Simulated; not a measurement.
**C4H3CoN2O3 (Co(NO)(CO)2(CNMe)) (triplet): density, localisation and related maps**

Input file:

```
crystal:
  periodic: [false, false, false]
  atoms:
    - {symbol: Co, position_ang: [0.699761, 1.282482, 0.636855]}
    - {symbol: N, position_ang: [0.520985, 0.996473, 2.405803]}
    - {symbol: O, position_ang: [0.810863, 1.527529, 3.418158]}
    - {symbol: C, position_ang: [2.318198, 1.124546, -0.134525]}
    - {symbol: O, position_ang: [3.354827, 1.030213, -0.626916]}
    - {symbol: C, position_ang: [-0.279644, 2.550740, -0.181958]}
    - {symbol: O, position_ang: [-0.901593, 3.364244, -0.708655]}
    - {symbol: C, position_ang: [-0.138432, -0.254467, -0.047579]}
    - {symbol: N, position_ang: [-0.665380, -1.215527, -0.473151]}
    - {symbol: C, position_ang: [-1.301006, -2.368228, -0.970972]}
    - {symbol: H, position_ang: [-0.738988, -3.268969, -0.679541]}
    - {symbol: H, position_ang: [-1.356809, -2.326566, -2.069630]}
    - {symbol: H, position_ang: [-2.322762, -2.442480, -0.567890]}
basis:
  gaussian: {orbitals: def2-TZVP, initial_orbitals: start.molden}
magnetization: {spin_polarized: true, initial_magnetization: 2}
hamiltonian: {xc: pbe0, dispersion: d4}
scf: {omitted_lower_state_checks: [starts]}
output: {orbitals: {seedname: orbitals}}
```

Command:

```sh
dft run in.yaml --threads 4 --pin off --events-out ev --progress --plain --max-ram 4787MiB
```

Geometry: r2SCAN-D4/def2-SVP; ⟨S²⟩ = 2.12, above the pure value of 2.00.

These are results of UKS PBE0-D4/def2-TZVP, not measurements.

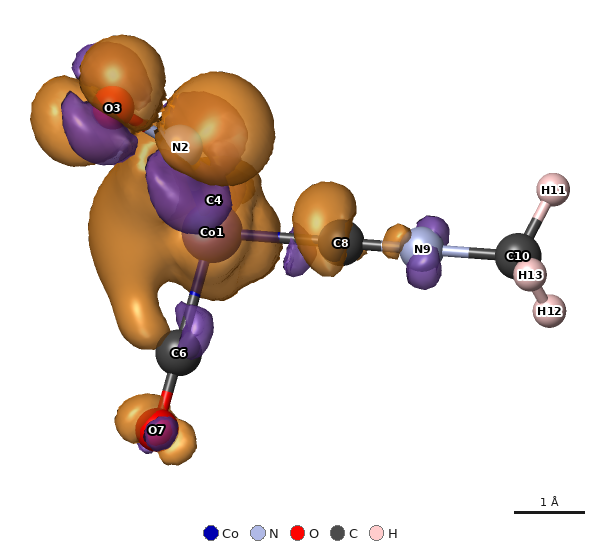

Figure 1. Isosurfaces of the spin density (α minus β) at +0.015 (orange) and −0.015 e/Å³ (purple), seen at a tilt.

**Which atoms carry the spin?**

The unpaired spin (2 electrons) lies mostly on Co1 (about 1.2), N2 (about 0.4) and O3 (about 0.3), in electrons by Hirshfeld's partition.

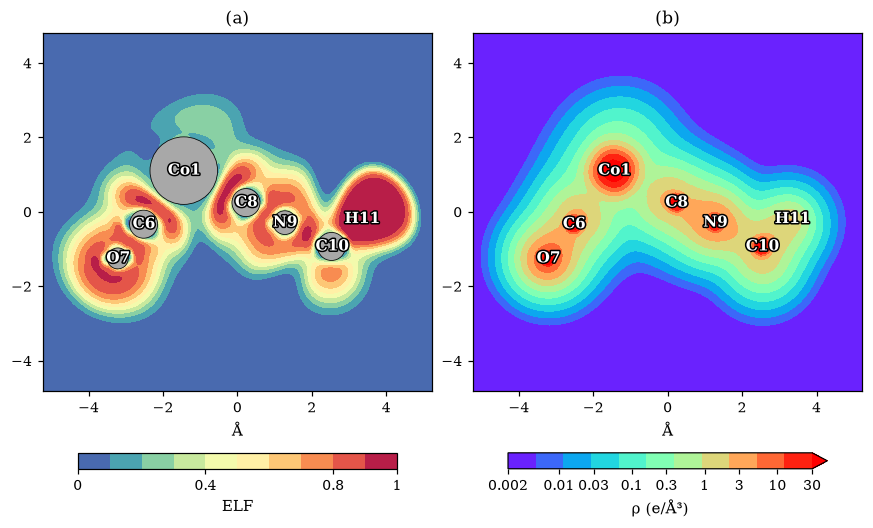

Figure 2. (a) ELF; (b) electron density on the plane of atoms C6, Co1 and C8. Grey discs cover the atomic cores in the ELF map.

**Read the bonding off the picture.**

Atoms in the plane: Co, C, O, N and H. C–O (1.15 Å): ρ at the midpoint is about 4 e/Å³; the ELF peaks at about 0.85 between the atoms: a short, multiple covalent bond. C–N (1.18 Å): ρ at the midpoint is about 3.4 e/Å³; the ELF peaks at about 0.85 between the atoms (a multiple bond). C–Co (1.80 Å): ρ is about 0.97 e/Å³ halfway; the ELF peaks at about 0.90 in the valence shell of C, 0.6 Å from its nucleus, and is about 0.25 at the midpoint. C–H (1.10 Å): the density is about 2 e/Å³ at the midpoint; the ELF climbs to about 1 towards the hydrogen, as it does in any bond to H; an ordinary covalent bond to hydrogen. C–Co (1.88 Å): ρ at the midpoint is about 0.79 e/Å³; the ELF peaks at about 0.95 in the valence shell of C, 0.6 Å from its nucleus, and is about 0.25 at the midpoint. The ELF also peaks beside O7, away from the bonds: non-bonding electrons, paired or unpaired.

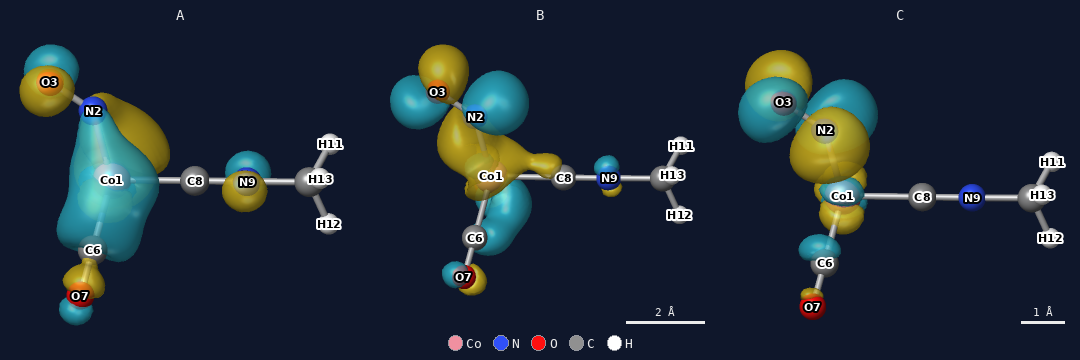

Figure 3. Three frontier orbitals at ±0.1 Å⁻³ᐟ² (yellow and cyan are the two phases), in no order.

**Order the three orbitals by energy and name them. All are α orbitals.**

A is the HOMO−1 (α) (−7.09 eV). Its weight (Hirshfeld) is mainly on Co1 (about 55 %), C4 (about 10 %), C6 (about 10 %), O3 (about 10 %) and N2 (about 5 %). B is the HOMO (α) (−5.46 eV). Its weight (Hirshfeld) is mainly on N2 (about 40 %), O3 (about 30 %) and Co1 (about 15 %); π-antibonding (π*) across N2–O3. C is the LUMO (α) (−1.59 eV). It lies mainly on N2 (about 50 %), O3 (about 35 %) and Co1 (about 10 %); π-antibonding (π*) across N2–O3.

**What is the gap between the highest occupied and lowest empty α orbitals?**

3.87 eV between the orbital energies.

Cost: the PBE0-D4/def2-TZVP single point behind this (13 atoms in its input) took 25 s on 4 threads of Arm Neoverse V1. The host was shared, and the program was a development build.
